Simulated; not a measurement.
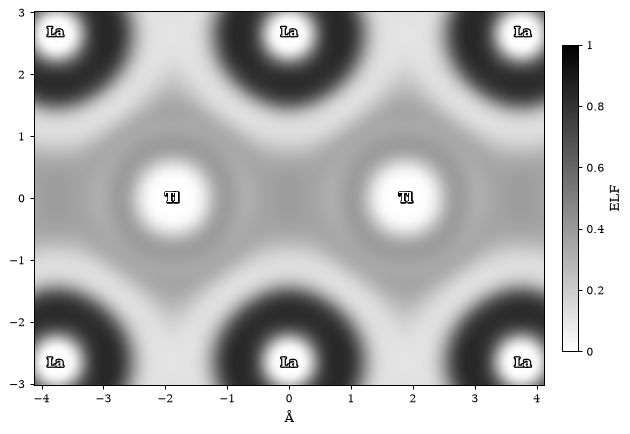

*LaTl. Electron localisation function on the (011̄) plane of the conventional cell.*

Space group Pm-3m; a generated structure, not necessarily the stable one; built by placing these elements on a known structure type; computed pressure about 8 GPa in this cell.

Computed with an electronic-structure code, DFT PBEsol, scalar-relativistic, plane waves, PAW.

```cif
data_structure
_symmetry_space_group_name_H-M 'P 1'
_symmetry_Int_Tables_number 1
_cell_length_a 3.7754
_cell_length_b 3.7754
_cell_length_c 3.7754
_cell_angle_alpha 90.000
_cell_angle_beta 90.000
_cell_angle_gamma 90.000
_cell_volume 53.81
loop_
_atom_site_label
_atom_site_type_symbol
_atom_site_fract_x
_atom_site_fract_y
_atom_site_fract_z
_atom_site_occupancy
La1 La 0.00000 0.00000 0.00000 1
Tl1 Tl 0.50000 0.50000 0.50000 1
```

> What do the fields say about this system?

The section cuts through La and Tl sites.
La–Tl (3.27 Å): the ELF is about 0.15 at the midpoint: no localised pair shows between them.
The features right at La lie inside the PAW spheres, where the map follows smoothed inner orbitals and isn't to be read closely.

> Does the calculation make it a metal, or give it a gap?

It is gapless in this calculation (a metal or semimetal).

The PBEsol single point behind this (2 atoms in its input) needed 3.6 s on 2 threads of Arm Neoverse V1, with a peak memory of 0.38 GiB. The command was `dft run input.yaml --threads 2 --pin off --max-ram 5120MiB --backend cpu --events-out ev --progress --plain --runs-dir out`. The host was shared, and the program was a development build.
